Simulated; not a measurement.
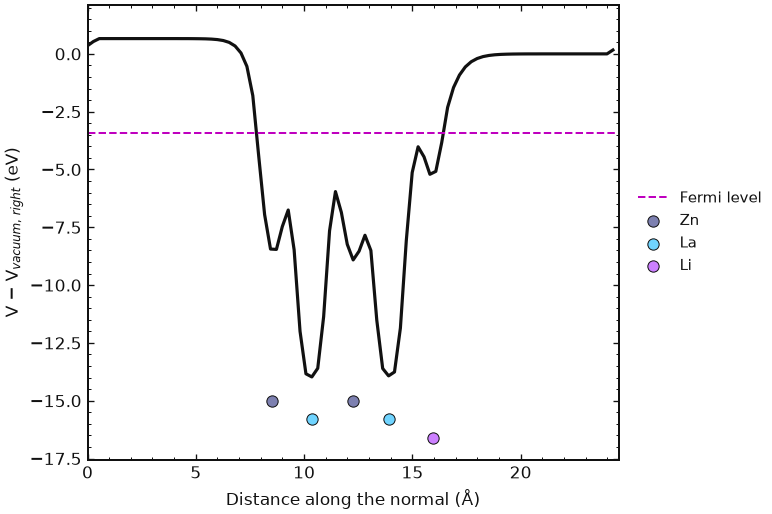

Plane-averaged electrostatic potential energy of an electron across the slab; circles at the bottom mark the heights of the atoms.

This input was run:

```
crystal:
  lattice:
    - [3.6891764175, 0.0, 0.0]
    - [0.0, 3.6891764175, 0.0]
    - [0.0, 0.0, 24.5337646262]
  atoms:
    - { symbol: Zn, position: [0.5, 0.5, 0.3464613006] }
    - { symbol: La, position: [0.0, 0.0, 0.4216469982] }
    - { symbol: Zn, position: [0.5, 0.5, 0.4988848226] }
    - { symbol: La, position: [0.0, 0.0, 0.5674736583] }
    - { symbol: Li, position: [0.5, 0.5, 0.6509765123] }
basis:
  ecutwfc: 420
kpoints:
  mp_grid: { grid: [8, 8, 1] }
hamiltonian:
  xc: pbesol
scf:
  occupations: { method: gaussian, width: 0.1 }
output:
  forces: true
  eigenvalues: true
efield:
  axis: 3
  dipole_correction: true
  ramp_width: 0.04
```

Command:
```bash
dft run input.yaml --threads 2 --pin off --max-ram 5632MiB --backend cpu --events-out ev --progress --plain --runs-dir out
```

Q: What is the work function?

A: The work function is 3.44 eV at the right face and 4.10 eV at the left.

Q: How thick are slab and vacuum?

A: The outermost atoms are 7.5 Å apart, which leaves 17.1 Å of vacuum in a cell 24.5 Å high.

Q: Do the two faces differ, and what does that say about the slab's dipole?

A: The vacuum level is 0.66 eV higher at the left than at the right, so the slab carries a dipole along its normal; the ramp in the vacuum, at or near the edge of the plot, is the dipole correction that keeps each side flat.

The atoms aren't at rest in this cell (largest force 0.6 eV/Å), so the relaxed material can differ.

Time and hardware: the PBEsol single point behind this (5 atoms in its input) needed 7.3 s of wall time on 2 threads of Arm Neoverse V2, with a peak memory of 0.54 GiB. The host was shared, so the time is rough. The program was a development build.
